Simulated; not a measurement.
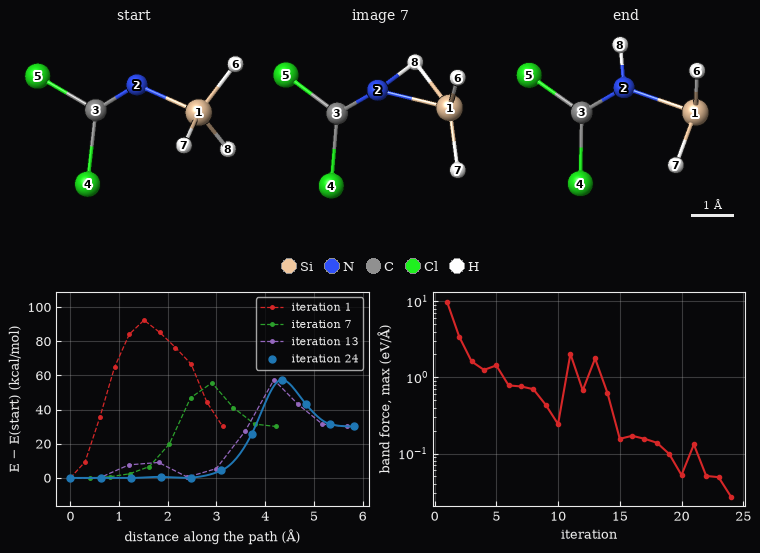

A nudged-elastic-band calculation for CH3Cl2NSi. Images are numbered from 0 (start) to 10 (end). The plot follows the band through its iterations. The picture is a ball-and-stick view, seen from a free direction.

All numbers below come from UKS PBE-D4/def2-SVP. Settings: 9 movable images; climbing image; force threshold 0.03 eV/Å; iteration limit 60; starting path through a guess of the saddle point.

How did the profile develop, and is the result final?

Answer. The run is converged, with reservations. The band converged in 24 iterations. The largest component of the band force went from 9.9 to 0.027 eV/Å. The climbing image converged on the top of the path. Its vibrational analysis gives one imaginary mode (1314i cm⁻¹), as a transition state must have. The first iteration put the highest image at 92.4 kcal/mol. The highest point, image 7, lies 57.5 kcal/mol above the start and 27.4 kcal/mol above the end; the end is at +30.1 kcal/mol relative to the start.

Wall-clock times: PBE-D4/def2-SVP vibrational analysis, 81 s; PBE-D4/def2-SVP path search (8 atoms), 11 min. They ran on 2 threads of Arm Neoverse V1. The times give a sense of scale, and aren't a controlled comparison. The hosts were shared with other jobs. The program was a development build.
